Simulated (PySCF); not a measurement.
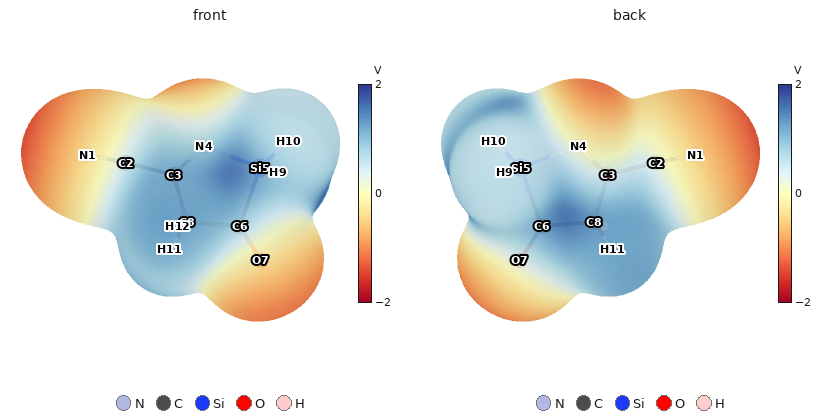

*C4H4N2OSi (SMILES N#CC1=N[SiH2]C(=O)C1). The electrostatic potential painted on the density surface at 0.001 e/bohr³, seen from the front and from behind; the colour scale runs from red (negative) to blue (positive).*

Geometry: GFN2-xTB.

Level of theory: PBE0/pcSseg-1, SCF density, gas phase, non-relativistic in PySCF 2.14.0.

| atom | x (Å) | y (Å) | z (Å) |
| --- | --- | --- | --- |
| N | 3.0960 | 1.5162 | -0.8298 |
| C | 2.0468 | 1.1400 | -0.5663 |
| C | 0.7603 | 0.6245 | -0.2375 |
| N | -0.2406 | 1.3933 | -0.1227 |
| Si | -1.7203 | 0.5566 | 0.2866 |
| C | -0.8049 | -1.1523 | 0.3179 |
| O | -1.2169 | -2.2578 | 0.5559 |
| C | 0.6525 | -0.8635 | -0.0356 |
| H | -2.1710 | 0.9809 | 1.6012 |
| H | -2.6621 | 0.6659 | -0.8149 |
| H | 1.3205 | -1.2018 | 0.7613 |
| H | 0.9409 | -1.4028 | -0.9422 |

> Describe the electrostatic potential map.

The most negative region (about −1.3 V, or −30 kcal/mol for a unit charge) lies over N1, the most positive (about +1.6 V, or +37 kcal/mol for a unit charge) over Si5 and C6. N1 is a likely acceptor of a hydrogen bond.

The PBE0/pcSseg-1 NMR shielding run behind this (12 atoms in its input) took 20 s (wall time) on one thread of Intel Xeon 6975P-C, with a peak memory of 0.74 GiB. The host was shared with other jobs, which can slow a run.
